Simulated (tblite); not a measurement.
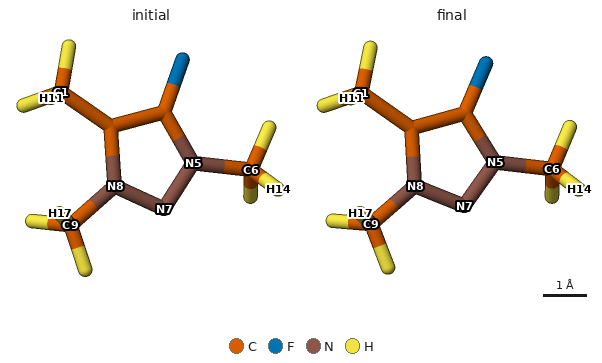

The structure of C5H9FN3 (charge +1) before (left) and after (right) a relaxation, at one scale.

A stick model, seen at a tilt.

All numbers below come from GFN2-xTB geometry optimisation, gas phase in tblite. 

**Describe what moved and what it gained.**

The atom that moves furthest after the best rigid fit is the F atom (0.11 Å). Largest moves by element: F 0.11 Å, N 0.07 Å, H 0.07 Å, C 0.04 Å. Among the contacts that change: C–N 1.404 → 1.357 Å, C–F 1.338 → 1.307 Å, C–N 1.459 → 1.432 Å, C–C 1.451 → 1.474 Å. Among the angles between lasting bonds that change: F–C–N 127.8° → 121.9°, N–N–N 102.0° → 107.5°, C–N–N 114.9° → 109.7°. The energy falls by 0.327 eV in 19 geometry steps. Cost: 0.12 s on 1 thread of Intel(R) Xeon(R) 6975P-C (shared host).
